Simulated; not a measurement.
**NaNF6 (built on the sites of a database entry of NaSbF6): a soft mode frozen in**

Wanted: the energy along a soft mode of NaNF6 (built on the sites of a database entry of NaSbF6) and the structure at the end.

Main program and level: unnamed code; DFT PBEsol, scalar-relativistic, plane waves, PAW.

The structure was built from a prototype and need not be the compound's stable phase.

### 1. The starting structure

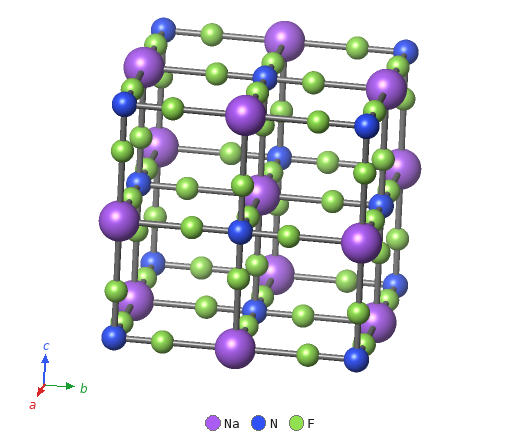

The starting structure, seen slightly off an axis (sodium purple, nitrogen blue, fluorine green). This picture shows the conventional cell, with its axes. Some periodic images of atoms are drawn too.

### 2. The dispersion

The cell comes from relaxations at this level that are not shown. Stability and thermal properties need the whole zone. Linear response on a 2×2×2 q mesh gives force constants as far as a supercell of that size would, and the tensors from the zone-centre run are typed in so that the long-range dipole term is interpolated apart.

input.yaml

```yaml
crystal:
  lattice:
    - [0.0, 3.8883187031, 3.8883187031]
    - [3.8883187031, 0.0, 3.8883187031]
    - [3.8883187031, 3.8883187031, 0.0]
  atoms:
    - { symbol: Na, position: [0.5, 0.5, 0.5] }
    - { symbol: "N", position: [0.0, 0.0, 0.0] }
    - { symbol: F, position: [0.8001369953, 0.1998630047, 0.1998630047] }
    - { symbol: F, position: [0.1998630047, 0.8001369953, 0.1998630047] }
    - { symbol: F, position: [0.1998630047, 0.8001369953, 0.8001369953] }
    - { symbol: F, position: [0.8001369953, 0.1998630047, 0.8001369953] }
    - { symbol: F, position: [0.1998630047, 0.1998630047, 0.8001369953] }
    - { symbol: F, position: [0.8001369953, 0.8001369953, 0.1998630047] }
kpoints:
  mp_grid: { grid: [6, 6, 6] }
hamiltonian:
  xc: pbesol
scf:
  occupations: { method: fixed }
output:
  eigenvalues: true
phonons:
  method: dfpt
  qmesh: [2, 2, 2]
  temperatures: { t_max: 1000, t_step: 50 }
  qpath:
    path:
      - [[0.0, 0.0, 0.0], [0.5, 0.0, 0.5], [0.625, 0.25, 0.625]]
      - [[0.375, 0.375, 0.75], [0.0, 0.0, 0.0], [0.5, 0.5, 0.5], [0.5, 0.25, 0.75], [0.5, 0.0, 0.5]]
    npoints: 10
  non_analytic_term:
    high_frequency_dielectric_tensor: [[1.9293, 0.0, 0.0], [0.0, 1.9293, 0.0], [0.0, 0.0, 1.9293]]
    born_effective_charges:
      - { species: Na, tensor: [[1.2919, 0.0, 0.0], [0.0, 1.2919, 0.0], [0.0, 0.0, 1.2919]] }
      - { species: "N", tensor: [[3.3514, 0.0, 0.0], [0.0, 3.3514, 0.0], [0.0, 0.0, 3.3514]] }
      - { species: F, tensor: [[-1.6037, 0.0, 0.0], [0.0, -0.359, 0.0], [0.0, 0.0, -0.359]] }
      - { species: F, tensor: [[-0.359, 0.0, 0.0], [0.0, -1.6037, 0.0], [0.0, 0.0, -0.359]] }
      - { species: F, tensor: [[-1.6037, 0.0, 0.0], [0.0, -0.359, 0.0], [0.0, 0.0, -0.359]] }
      - { species: F, tensor: [[-0.359, 0.0, 0.0], [0.0, -1.6037, 0.0], [0.0, 0.0, -0.359]] }
      - { species: F, tensor: [[-0.359, 0.0, 0.0], [0.0, -0.359, 0.0], [0.0, 0.0, -1.6037]] }
      - { species: F, tensor: [[-0.359, 0.0, 0.0], [0.0, -0.359, 0.0], [0.0, 0.0, -1.6037]] }
    source: "zone-centre run at this cell"
```

Started as:

```console
> dft run input.yaml --threads 8 --pin off --max-ram 14336MiB --backend cpu --events-out ev --progress --plain --runs-dir out
```

Numbers of over 12 decimals in the logs are rounded to 6 here.

Log:

```text
Warning: phonons: the dynamical matrix that this run interpolates holds no multipole term above the dipole-dipole one, and a site of this crystal is no centre of inversion, so its interpolated transverse optical and acoustic branches and sound speeds can stay off near Gamma, and the density of states and the thermodynamics with them. What a run solves at a wave vector of phonons.qpoints, Gamma apart, where the deck admits one, is free of this, and under fd what a larger phonons.supercell samples
Engine: dft, aarch64-unknown-linux-gnu
Pseudopotentials: kind: paw
Pseudopotential: Na, paw, valence charge 9, recommended cutoff 420 eV (normal), Na.paw
Pseudopotential: N, paw, valence charge 5, recommended cutoff 420 eV (normal), N.paw
Pseudopotential: F, paw, valence charge 7, recommended cutoff 420 eV (normal), F.paw
Functional definition: PBEsol
  exchange = pbesol_x
  correlation = pbesol_c
Crystal: 8 atoms, lattice volume = 117.575 Å³
Basis set: ecut = 420 eV, 2277 PW (Γ), exchange–correlation on 80×80×80 points (8 copies of the dense FFT grid, shifted against one another)
Bands: 36, of which v1, the nominal top of the filled ones, is band 28 counted from 1 (27 counted from 0)
Symmetry: 48 space group operations
k-points: 16 of 216
Non-local potential: Na, projectors of the file, l = 0: 3, l = 1: 2, l = 2: 1
Non-local potential: N, projectors of the file, l = 0: 2, l = 1: 2, l = 2: 1
Non-local potential: F, projectors of the file, l = 0: 2, l = 1: 2, l = 2: 1
PAW form: soft (Blöchl's): semilocal exchange-correlation on the pseudo side does not see the compensation charge
PAW frozen core: Na, regenerated for the run's functional, and the local potential with it (the file was generated under x = pbe(κ = 0.804, μ = 0.219515), c = pbe(β = 0.066725))
PAW frozen core: N, regenerated for the run's functional, and the local potential with it (the file was generated under x = pbe(κ = 0.804, μ = 0.219515), c = pbe(β = 0.066725))
PAW frozen core: F, regenerated for the run's functional, and the local potential with it (the file was generated under x = pbe(κ = 0.804, μ = 0.219515), c = pbe(β = 0.066725))
PAW one-centre angular grid: Na, 110 points (default); XC on 64 Gauss nodes
PAW one-centre angular grid: N, 110 points (default); XC on 64 Gauss nodes
PAW one-centre angular grid: F, 110 points (default); XC on 64 Gauss nodes
Initial density: superposition of atomic densities (neutral atoms: chi_scale 0, normalization atom), corrected by the library's trained network
Initial wavefunctions: pseudopotential atomic-orbital guess
Functional: x = pbesol(κ = 0.804, μ = 0.123457), c = pbesol(β = 0.046)
SCF iter   1: F=—  HF=-6645.604632 eV  |F-HF|=—  |Δ(HF+E_count)|=         —  Δρ=9.05e-3  dr2=3.63e-2  ethr=1.77e-3  ⟨swp⟩=4.0  Hψ=2115  notcnv=0  defer=65
preconditioner: auto → Resta (q_TF=auto, 2.411 Å⁻¹)  ε∞=3.1  [insulator: Δε(μ)=1.841 eV  Ē_g=17.308 eV  n_scr=26 (ndim 8)  ℏωp=25.2 eV  f_vac=0.362  ε∞_Penn≈3.1]
SCF iter   2: F=—  HF=-6645.595304 eV  |F-HF|=—  |Δ(HF+E_count)|=   9.33e-3  Δρ=3.16e-3  dr2=4.33e-3  ethr=6.48e-5  ⟨swp⟩=2.8  Hψ=1147  notcnv=0  defer=91
SCF iter   3: F=—  HF=-6645.595511 eV  |F-HF|=—  |Δ(HF+E_count)|=   2.07e-4  Δρ=1.12e-3  dr2=1.48e-3  ethr=7.73e-6  ⟨swp⟩=3.0  Hψ=860  notcnv=0  defer=92
SCF iter   4: F=—  HF=-6645.595348 eV  |F-HF|=—  |Δ(HF+E_count)|=   1.64e-4  Δρ=4.71e-4  dr2=1.77e-4  ethr=2.65e-6  ⟨swp⟩=2.2  Hψ=779  notcnv=0  defer=92
SCF iter   5: F=—  HF=-6645.595428 eV  |F-HF|=—  |Δ(HF+E_count)|=   7.99e-5  Δρ=8.40e-5  dr2=1.55e-5  ethr=3.16e-7  ⟨swp⟩=2.2  Hψ=750  notcnv=0  defer=64
SCF iter   6: F=—  HF=-6645.595444 eV  |F-HF|=—  |Δ(HF+E_count)|=   1.69e-5  Δρ=2.08e-5  dr2=1.18e-6  ethr=2.77e-8  ⟨swp⟩=2.1  Hψ=664  notcnv=0  defer=64
SCF iter   7: F=—  HF=-6645.595447 eV  |F-HF|=—  |Δ(HF+E_count)|=   2.23e-6  Δρ=5.30e-6  dr2=4.10e-8  ethr=2.11e-9  ⟨swp⟩=2.2  Hψ=730  notcnv=0  defer=61
SCF iter   8: F=—  HF=-6645.595447 eV  |F-HF|=—  |Δ(HF+E_count)|=   3.95e-8  Δρ=3.38e-6  dr2=5.34e-9  ethr=7.32e-11  ⟨swp⟩=2.0  Hψ=922  notcnv=0  defer=61
SCF iter   9: F=—  HF=-6645.595447 eV  |F-HF|=—  |Δ(HF+E_count)|=  4.18e-11  Δρ=4.42e-7  dr2=1.04e-10  ethr=9.54e-12  ⟨swp⟩=2.0  Hψ=847  notcnv=0  defer=61
SCF iter  10: F=—  HF=-6645.595447 eV  |F-HF|=—  |Δ(HF+E_count)|=  3.27e-10  Δρ=1.35e-7  dr2=1.26e-11  ethr=1.00e-12  ⟨swp⟩=10.9  Hψ=3068  notcnv=0
SCF iter  11: F=-6645.595447 eV  HF=-6645.595447 eV  |F-HF|=3.64e-12  |Δ(HF+E_count)|=  1.18e-11  Δρ=3.42e-8  dr2=6.60e-13  ethr=1.00e-12  ⟨swp⟩=5.0  Hψ=2180  notcnv=0
SCF 1 converged in 11 iterations: F = -6645.595447 eV  dr2 = 6.60e-13
  greatest PAW one-centre occupation: 0.999 electrons in one spin orbital (limit 2), on the Na atom at site 0 (counted from 0), in its partial waves of l = 0
NSCF: frozen V_eff on 16 k-points
NSCF: frozen V_eff on 46 k-points
DFPT response loops at q = (0, 0, 0) (fractional): preconditioner auto → none (the input reference at scf.mixing.eps_inf says where Resta's filter doesn't serve); β = 0.50; Broyden in place of MSR1
NSCF: frozen V_eff on 224 k-points
DFPT response loops at q = (0, 0, -0.5) (fractional): mixed as the last ones told, above
NSCF: frozen V_eff on 136 k-points
DFPT response loops at q = (0, -0.5, -0.5) (fractional): mixed as the last ones told, above
SCF converged after 11 iterations
Free energy (F): -6645.595447 eV
Harris-Foulkes:  -6645.595447 eV  (|F-HF|=3.64e-12)
Internal energy: -6645.595447 eV  (E = F + TS)
E sigma→0 (E₀):  -6645.595447 eV
Fermi energy:    -1.940786 eV
--- Per-component energies (eV) ---
  E_band       = -696.487539
  E_kinetic    = 1469.489033
  E_local      = -6559.243581  (includes V_loc(G=0)·N_el)
  E_nonlocal   = 603.261616
  E_hartree    = 2480.011970
  E_xc         = -562.385828
  E_vxc        = -724.345231  (∫ρ·V_xc dr)
  E_paw        = -1531.882022  (= ΣΔE_a)
  E_vpaw       = -445.685836  (= ΣTr[D̂ρ^β])
  E_aug_tail   = 0.012567  (compensation charges beyond the density's cutoff)
  E_ewald      = -2545.196648
  E_core_change = 0.337448  (= ΣΔE_core)
  E_smearing   = -0.000000  (= −TS)
  E_closure    = 0.000000  (closes the sum)
  Σ components = -6645.595447   (vs F -6645.595447, Δ=0.00e0)
--- Band table (eV; the first three rows and the last of 16) ---
  k-point 0: bands = [... 24 lower, -2.9917, -1.9408, -1.9408, -1.9408, -0.0626, 3.6983, 3.6983, 3.6983, ... 4 higher]
  k-point 1: bands = [... 24 lower, -2.9760, -1.9739, -1.9739, -1.9596, 0.0698, 3.6039, 3.7580, 3.7580, ... 4 higher]
  k-point 2: bands = [... 24 lower, -2.9431, -2.0373, -2.0373, -1.9988, 0.3337, 3.4077, 3.8760, 3.8760, ... 4 higher]
  k-point 15: bands = [... 24 lower, -3.0694, -2.1779, -2.1149, -1.9991, 0.5453, 3.7505, 3.8463, 3.8951, ... 4 higher]
--- Phonons (Γ-DFPT): 4 representative perturbations + reference (Σ response iterations 16) ---
  ASR residual: 2.456e-4 → 0.000e0 eV/Å²; symmetrization residual: 2.911e-6 eV/Å²
  ASR residual per site (eV/Å²): 2.46e-4 6.24e-5 7.18e-5 7.18e-5 7.18e-5 7.18e-5 7.18e-5 7.18e-5
  Γ frequencies (cm⁻¹): -69.87 -69.87 -69.87 0.00 0.00 0.00 105.37 105.37 105.37 308.18 308.18 308.18 322.01 322.01 346.72 346.72 346.72 465.17 465.17 465.17 617.17 691.24 691.24 691.24
--- Phonons (arbitrary-q DFPT): 3 irreducible q on the 2×2×2 mesh ---
  q = [0.0000, 0.0000, 0.0000] (star 1, of the zone-centre solve; hermiticity 3.19e-7, symmetrization 1.02e-13): -69.87 -69.87 -69.87 0.00 0.00 0.00 105.37 105.37 105.37 308.18 308.18 308.18 322.01 322.01 346.72 346.72 346.72 465.17 465.17 465.17 617.17 691.24 691.24 691.24
  q = [0.0000, 0.0000, -0.5000] (star 4, 4 solved perturbations in 316 linear systems a pass and spin channel, the states on 112 of 216 k-point pairs; hermiticity 2.71e-7, symmetrization 1.20e-13): -69.44 -69.44 -67.47 42.05 42.05 77.74 127.46 127.46 173.79 307.56 308.68 308.68 319.96 319.96 338.00 338.00 461.29 464.39 464.39 464.80 618.05 676.25 676.25 781.42
  q = [0.0000, -0.5000, -0.5000] (star 3, 9 solved perturbations in 366 linear systems a pass and spin channel, the states on 68 of 216 k-point pairs; hermiticity 4.94e-7, symmetrization 3.32e-13): -69.64 -63.81 -63.81 -15.10 -10.09 -10.09 112.15 112.15 122.60 308.62 308.95 308.95 319.17 368.38 368.38 388.23 403.41 463.67 463.67 465.38 616.45 696.61 696.61 715.88
  sum rule: each row above includes the acoustic sum rule's correction from the zone centre's row sums; it moved no ω² by more than (1.70 cm⁻¹)²
  mesh force constants: q→R imaginary residual 2.45e-17; ASR residual 2.456e-4 → 0.000e0 eV/Å²; symmetrization residual 2.132e-14 eV/Å²
  interpolated dispersion: 63 rows × 24 modes
  density of states and harmonic sums: on the 14×14×14 q-mesh, interpolated from the force constants of a 2×2×2 supercell (with the dipole–dipole term of supplied tensors)
  largest difference from the sums on the solved wave vectors: F 4.06e-1 eV, S 5.30e-4 and C_V 1.23e-4 eV/K
  zero-point energy: 0.457766 eV/cell   skipped modes (ω ≤ 0): 331, of them read as no rigid motion or as one in doubt: 328 (3.069e0 modes/cell left out, lowest -69.87 cm⁻¹)   left out of the sums: 1.28e-1 of the cell's modes: C_V's classical limit lies that fraction below 3 k_B per atom; for a crystal, a wire or a layer, F and S can be off by more, and a phonons.interpolated_qmesh denser along its periods is the remedy for the sampling
```

Wall time 60 s (8 threads of Arm Neoverse V2, shared host); peak memory 1.4 GiB.

This step gave:

```
gap on the k-mesh                                       : 1.878 eV
volume per atom                                         : 14.70 Å³
sum-rule residual before enforcement                    : 2.46e-4 eV/Å²
lowest frequency on the path                            : -69.87 cm⁻¹
point group                                             : m-3m
highest frequency on the path or at a solved wavevector : 783.5 cm⁻¹
highest optical mode at the zone centre (no LO-TO term) : 691.2 cm⁻¹
lowest optical zone-centre mode                         : -69.87 cm⁻¹
lowest mode on the q mesh (acoustic modes at Γ apart)   : -69.87 cm⁻¹
```

Frequencies (cm⁻¹) solved at each irreducible wavevector; negative means imaginary. Frequencies by wavevector, by row:

```csv
q in reciprocal lattice units,star,mode 1,mode 2,mode 3,mode 4,mode 22,mode 23,mode 24
0 0 0,1,-69.9,-69.9,-69.9,0,691.2,691.2,691.2
0 0 -0.5,4,-69.4,-69.4,-67.5,42,676.2,676.2,781.4
0 -0.5 -0.5,3,-69.6,-63.8,-63.8,-15.1,696.6,696.6,715.9
```

Interpolated from a 2×2×2 q mesh, with the LO-TO term (at Γ the limit along the path; where Γ stands inside the path, tables give the limit on arrival). Phonon branches along the path, in cm⁻¹:

```csv
point,branch 1,branch 2,branch 3,branch 4,branch 21,branch 22,branch 23,branch 24
Γ,-70,-70,-70,0,617,691,691,784
X,-70,-64,-64,-15,616,697,697,716
U,-69,-66,-65,2,617,686,709,716
jump to K,-69,-66,-65,2,617,686,709,716
Γ,-70,-70,-70,0,617,691,691,784
L,-69,-69,-68,42,618,676,676,781
W,-68,-68,-64,4,617,700,705,705
X,-70,-64,-64,-15,616,697,697,716
```

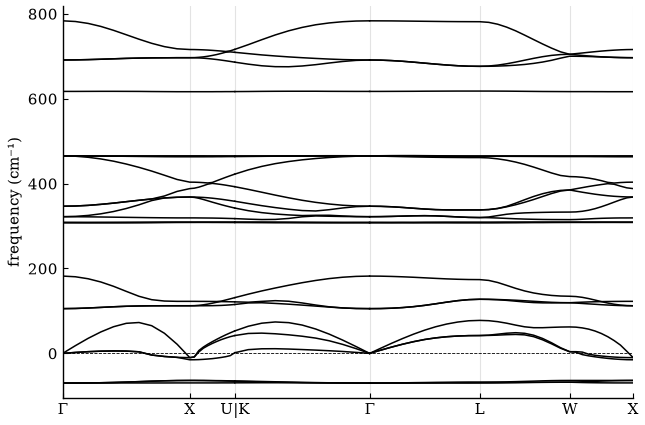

Phonon branches along the path.

Symmetry leaves 3 wavevectors to solve. The lowest mode among them, the acoustic zeros apart, lies at Γ and is imaginary, 69.9i cm⁻¹, so the energy falls along it.

### 3. The mode frozen in, largest atomic shift 0 Å

The mode followed lies at Γ with frequency 69.9i cm⁻¹ and is 3-fold degenerate, the softest among the wavevectors solved. At small amplitude the distorted cell has space group no. 12 by a symmetry search on the positions. The undistorted cell that holds it gives the zero of energy on the same k mesh.

input.yaml, the sections that differ from step 2:

```yaml
scf:
  occupations: { method: gaussian, width: 0.02 }
output:
  forces: true
  stress: true
  eigenvalues: true
# crystal, kpoints, hamiltonian: as in step 2
# phonons: removed
```

Log:

```text
[...]
Crystal: 8 atoms, lattice volume = 117.575 Å³
Basis set: ecut = 420 eV, 2277 PW (Γ), exchange–correlation on 80×80×80 points (8 copies of the dense FFT grid, shifted against one another)
Bands: 36, of which v1, the nominal top of the filled ones, is band 28 counted from 1 (27 counted from 0)
Symmetry: 48 space group operations
[...]
k-points: 16 of 216
[...]
k-point 0: bands = [... 24 lower, -2.9917, -1.9407, -1.9407, -1.9407, -0.0626, 3.6984, 3.6984, 3.6984, ... 1 higher]
  k-point 1: bands = [... 24 lower, -2.9760, -1.9739, -1.9739, -1.9596, 0.0699, 3.6039, 3.7581, 3.7581, ... 1 higher]
  k-point 2: bands = [... 24 lower, -2.9430, -2.0373, -2.0373, -1.9988, 0.3338, 3.4077, 3.8761, 3.8761, ... 1 higher]
  k-point 15: bands = [... 24 lower, -3.0694, -2.1779, -2.1149, -1.9991, 0.5454, 3.7506, 3.8463, 3.8951, ... 1 higher]
[key lines of the parts left out:]
SCF converged after 7 iterations
Free energy (F): -6645.595447 eV
Fermi energy:    -1.001548 eV
P = ⅓ Tr σ = 0.0066 GPa (0.066 kbar)
```

It took 0.65 s on 8 threads; peak memory 0.49 GiB; 3.8 s of CPU time.

This step gave:

| Quantity | Value |
| --- | --- |
| pressure | 0.006614 GPa |
| energy from the undistorted cell | 0 meV/atom |

At this level the gap is 1.88 eV on the k-mesh of the self-consistent run, which can miss the band edges.

### 4. The mode frozen in, largest atomic shift 0.32 Å

The atoms are moved along the unstable eigenvector, the largest shift by 0.32 Å, with the cell fixed.

input.yaml, the sections that differ from step 3:

```yaml
crystal:
  lattice:
    - [0.0, 3.8883187031, 3.8883187031]
    - [3.8883187031, 0.0, 3.8883187031]
    - [3.8883187031, 3.8883187031, 0.0]
  atoms:
    - { symbol: Na, position: [0.5, 0.5, 0.5] }
    - { symbol: "N", position: [0.0, 0.0, 0.0] }
    - { symbol: F, position: [0.8001369953, 0.2580563235, 0.1416696859] }
    - { symbol: F, position: [0.1707663453, 0.8292336547, 0.2289596641] }
    - { symbol: F, position: [0.1998630047, 0.7419436765, 0.8583303141] }
    - { symbol: F, position: [0.8292336547, 0.1707663453, 0.7710403359] }
    - { symbol: F, position: [0.2289596641, 0.1707663453, 0.7710403359] }
    - { symbol: F, position: [0.7710403359, 0.8292336547, 0.2289596641] }
# kpoints, hamiltonian, scf, output: as in step 3
```

Log:

```text
[...]
Crystal: 8 atoms, lattice volume = 117.575 Å³
Basis set: ecut = 420 eV, 2277 PW (Γ), exchange–correlation on 80×80×80 points (8 copies of the dense FFT grid, shifted against one another)
Bands: 36, of which v1, the nominal top of the filled ones, is band 28 counted from 1 (27 counted from 0)
Symmetry: 4 space group operations
[...]
k-points: 68 of 216
[...]
k-point 0: bands = [... 24 lower, -2.9245, -2.1033, -2.0485, -2.0224, -0.3383, 3.2305, 3.4174, 3.4847, ... 1 higher]
  k-point 1: bands = [... 24 lower, -2.9236, -2.1141, -2.0579, -2.0445, -0.2261, 3.2061, 3.4672, 3.4678, ... 1 higher]
  k-point 2: bands = [... 24 lower, -2.9031, -2.1386, -2.0899, -2.0769, -0.0073, 3.0925, 3.4998, 3.5663, ... 1 higher]
  k-point 67: bands = [... 24 lower, -3.0146, -2.2188, -2.1285, -2.1227, 0.1645, 3.2076, 3.5046, 3.6704, ... 1 higher]
[key lines of the parts left out:]
SCF converged after 8 iterations
Free energy (F): -6645.618183 eV
Fermi energy:    -1.180077 eV
P = ⅓ Tr σ = -2.1774 GPa (-21.774 kbar)
```

It took 2 s on 8 threads; peak memory 0.62 GiB.

This step gave:

```
pressure                         : -2.177 GPa
gap on the k-mesh                : 1.684 eV
energy from the undistorted cell : -2.842 meV/atom
```

The energy, extrapolated to zero smearing, is -2.84 meV/atom against the undistorted cell.

The run ends at a pressure of -2.18 GPa, with forces up to 0.53 eV/Å.

### 5. Energy along the mode, all amplitudes (two of the runs are shown above)

An imaginary frequency means negative curvature, so the energy should fall and then rise again as anharmonic terms take over.

Numbers from this step:

```
depth at the lowest point sampled  : 2.842 meV/atom
largest atomic shift at that point : 0.32 Å
```

Energy from the parent against largest atomic shift:

```csv
largest atomic shift (Å),energy from the parent (meV/atom)
0.000,0
0.040,-0.135
0.080,-0.52
0.140,-1.44
0.220,-2.75
0.320,-2.84
0.450,4.19
```

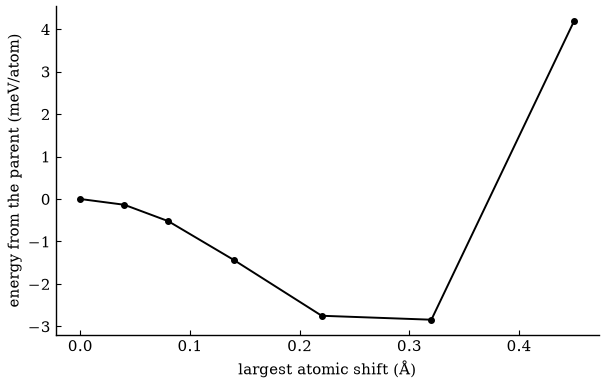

Energy from the parent against largest atomic shift.

Displacement at unit largest shift by atom:

```csv
atom,x (Å),y (Å),z (Å),size
Na1,0.000,0.000,0.000,0.000
N2,0.000,0.000,0.000,0.000
F3,0.000,-0.707,0.707,1.000
F4,0.707,0.000,0.000,0.707
F5,0.000,0.707,-0.707,1.000
F6,-0.707,0.000,0.000,0.707
F7,-0.707,0.000,0.000,0.707
F8,0.707,0.000,0.000,0.707
```

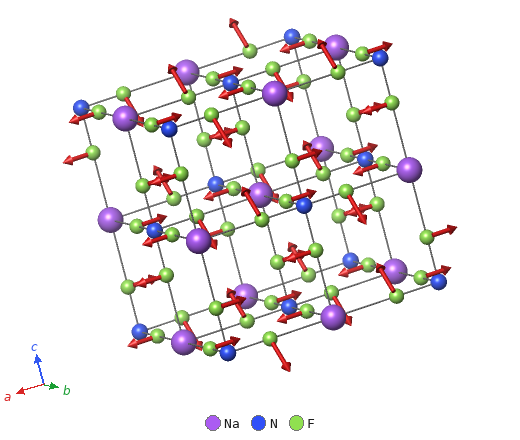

Displacement at unit largest shift as arrows, the longest 1.000 Å. Some periodic images of atoms are drawn too.

The lowest of the steps tried is at 0.32 Å, 2.84 meV/atom below the parent; the bottom of the well need not coincide with a step.

(Continued in part 2 of 3.)

[Logs are printed without paths, hosts, clocks, repeated set-up lines and the standing remarks that a program may print on its own settings, such as how far it seeks lower states.]

[Hosts, paths, dates, database ids (printed as entryN), source tags and the programs' standing remarks are cut or masked in the printed files.]
